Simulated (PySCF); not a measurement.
## Atomic calculation, with input and output: Cf

- system: Cf, configuration 1s2 2s2 2p6 3s2 3p6 3d10 4s2 4p6 4d10 4f14 5s2 5p6 5d10 5f10 6s2 6p6 6d2, multiplicity 7.
- method: unrestricted MN15, cc-pVDZ-X2C, spin-free X2C-1e, Gaussian nucleus (PySCF)

### Input
```python
from pyscf import gto, scf, dft, mp, cc
import basis_set_exchange as bse
mol = gto.M(atom="Cf 0 0 0", charge=0, spin=6, symmetry="D2h",
            basis=gto.basis.parse(bse.get_basis("cc-pVDZ-X2C", elements=["Cf"], fmt="nwchem")),
            nucmod="G")
mf = dft.UKS(mol, xc="MN15").sfx2c1e()
mf.irrep_nelec = {'Ag': (14, 12), 'B1g': (3, 3), 'B2g': (3, 3), 'B3g': (3, 3), 'Au': (2, 2), 'B1u': (9, 8), 'B2u': (9, 8), 'B3u': (9, 7)}
mf.kernel()
```

The script is an equivalent of what the driver set up; the driver started from orbitals of its own, so the log can be shorter than this script's would be, and it computed the properties (radii, ⟨L²⟩, response) afterwards. It held the occupations shell by shell, which the script's counts by irreducible representation don't always enforce.

### Output (extracts)
```
damping factor = 0
level_shift factor = 0
DIIS = <class 'pyscf.scf.diis.CDIIS'>
diis_start_cycle = 1
diis_space = 10
diis_damp = 0
SCF conv_tol = 1e-09
SCF conv_tol_grad = None
number electrons alpha = 52  beta = 46
XC functionals = MN15
    H. S. Yu, X. He, S. L. Li, and D. G. Truhlar.,  Chem. Sci. 7, 5032-5051 (2016)
    H. S. Yu, X. He, S. L. Li, and D. G. Truhlar.,  Chem. Sci. 7, 5032-5051 (2016)
cycle= 1 E= -32967.6406435511  delta_E= -0.0403  |g|= 0.266  |ddm|= 0.519
cycle= 2 E= -32967.6381793886  delta_E= 0.00246  |g|= 0.388  |ddm|= 0.514
cycle= 3 E= -32967.6589319422  delta_E= -0.0208  |g|= 0.0591  |ddm|= 0.614
cycle= 4 E= -32967.6556083932  delta_E= 0.00332  |g|= 0.0373  |ddm|= 0.507
cycle= 5 E= -32967.649051283  delta_E= 0.00656  |g|= 0.00823  |ddm|= 0.231
cycle= 6 E= -32967.6492738157  delta_E= -0.000223  |g|= 0.0074  |ddm|= 0.0373
cycle= 7 E= -32967.6494705947  delta_E= -0.000197  |g|= 0.0083  |ddm|= 0.0552
cycle= 8 E= -32967.6493895445  delta_E= 8.11e-05  |g|= 0.0052  |ddm|= 0.0533
cycle= 9 E= -32967.6493589375  delta_E= 3.06e-05  |g|= 0.00517  |ddm|= 0.00468
cycle= 10 E= -32967.6475190375  delta_E= 0.00184  |g|= 0.0164  |ddm|= 0.347
cycle= 11 E= -32967.6474788968  delta_E= 4.01e-05  |g|= 0.0167  |ddm|= 0.00835
cycle= 12 E= -32967.6475744972  delta_E= -9.56e-05  |g|= 0.0173  |ddm|= 0.0416
cycle= 13 E= -32967.6473681527  delta_E= 0.000206  |g|= 0.0145  |ddm|= 0.0806
cycle= 14 E= -32967.6468705823  delta_E= 0.000498  |g|= 0.0127  |ddm|= 0.25
cycle= 15 E= -32967.6468802543  delta_E= -9.67e-06  |g|= 0.0122  |ddm|= 0.0183
cycle= 16 E= -32967.6468415897  delta_E= 3.87e-05  |g|= 0.0111  |ddm|= 0.0592
cycle= 17 E= -32967.6469126763  delta_E= -7.11e-05  |g|= 0.00673  |ddm|= 0.0613
cycle= 18 E= -32967.6468851374  delta_E= 2.75e-05  |g|= 0.00662  |ddm|= 0.0243
cycle= 19 E= -32967.646904596  delta_E= -1.95e-05  |g|= 0.000731  |ddm|= 0.0481
cycle= 20 E= -32967.6469060123  delta_E= -1.42e-06  |g|= 0.000485  |ddm|= 0.00886
cycle= 21 E= -32967.6469061878  delta_E= -1.75e-07  |g|= 0.000193  |ddm|= 0.00404
cycle= 22 E= -32967.6469060882  delta_E= 9.96e-08  |g|= 0.000184  |ddm|= 0.00217
cycle= 23 E= -32967.6469058833  delta_E= 2.05e-07  |g|= 0.000143  |ddm|= 0.00806
cycle= 24 E= -32967.646906002  delta_E= -1.19e-07  |g|= 0.000149  |ddm|= 0.00126
cycle= 25 E= -32967.6469059785  delta_E= 2.35e-08  |g|= 9.39e-05  |ddm|= 0.00179
cycle= 26 E= -32967.6469059876  delta_E= -9.13e-09  |g|= 4.96e-05  |ddm|= 0.000732
cycle= 27 E= -32967.6469060177  delta_E= -3e-08  |g|= 2.97e-05  |ddm|= 0.0014
cycle= 28 E= -32967.6469060223  delta_E= -4.57e-09  |g|= 1.36e-05  |ddm|= 0.00111
cycle= 29 E= -32967.6469060213  delta_E= 9.46e-10  |g|= 2.06e-06  |ddm|= 0.000281
converged SCF energy = -32967.6469060213  <S^2> = 12.006131  2S+1 = 7.0017516
```

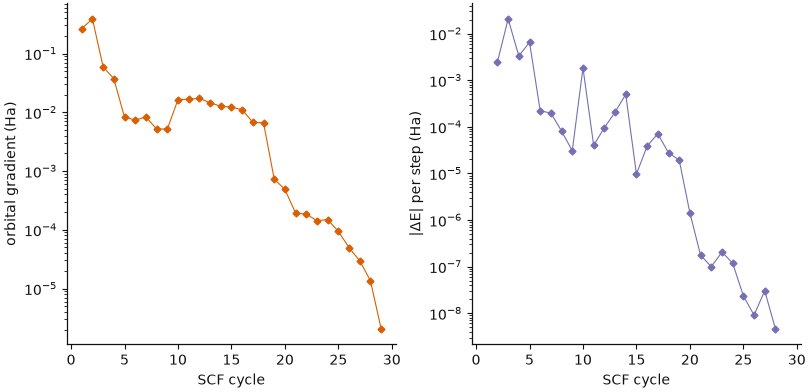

Convergence: orbital gradient and change of the energy from step to step (the smallest changes aren't drawn) against the SCF cycle. The residual lingers near 0.01 from about step 5 to 18 before it falls again. It goes from 0.27 to 2.1×10⁻⁶ in 29 steps.

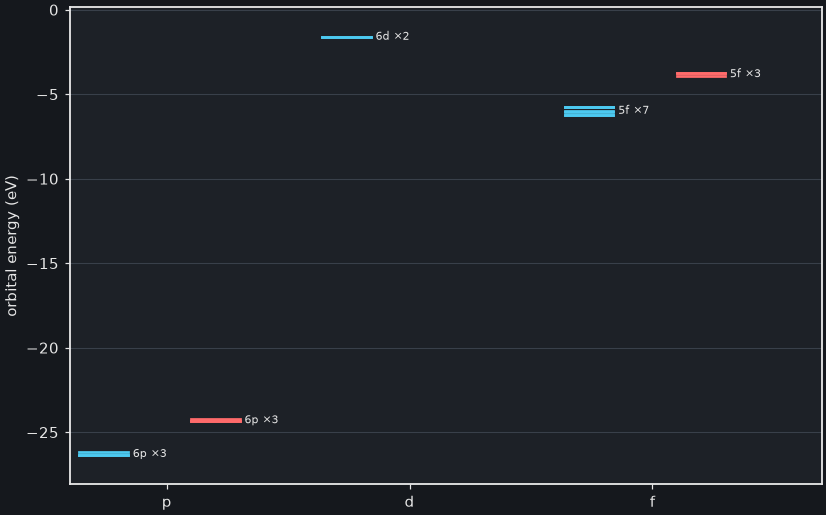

Orbital energies of the mean field, from the top down to −26.4 eV, by angular momentum, α spin at the left of each column and β at the right; ×n counts the orbitals under one label. Empty levels that the record names by l alone aren't drawn. The highest filled orbital is 6d α at −1.59 eV, the lowest empty one s α at −1.98 eV.

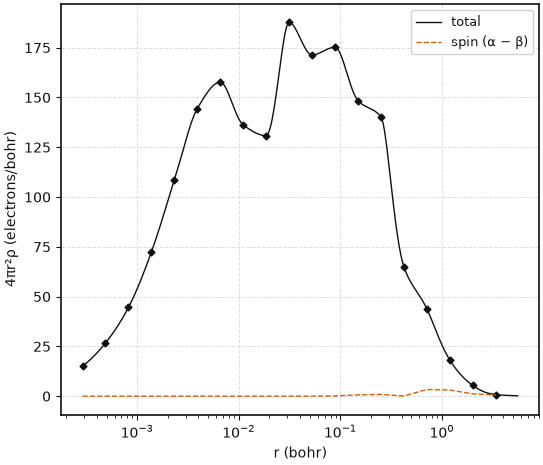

Spherically averaged radial density 4πr²ρ of the mean field and its spin part; markers are the stored points, which are sparse, and the line is a monotone interpolation between them. The largest stored value is 188 electrons/bohr at r = 0.031 bohr. Root-mean-square radii of the shells: 5p 0.704, 5d 0.828, 5f 1.36, 6s 1.38, 6p 1.77, 6d 3.82 bohr.

### Results in brief

| quantity | value |
| --- | --- |
| outcome | converged |
| total energy | −32967.6469 hartree |
| ⟨S²⟩ | 12.006 |
| ⟨L²⟩ | 46.45 |
| SCF iterations | 29 |
| hardware | 1 CPU thread, shared host |
| CPU time | 52 s (integrals apart) |

### Notes

The driver held the occupations shell by shell, and empty s levels lie below the filled 6d. The script shown fixes the counts by irreducible representation only, so by itself it can fall to another configuration. Radii and densities are those of the two-component orbitals, without the picture-change correction, so the innermost s shells come out slightly too small (about 1 % for 1s near Z = 40, more for heavier atoms). This is not the ground configuration of the species. ⟨L²⟩ departs from that of the intended term, so the determinant mixes terms.
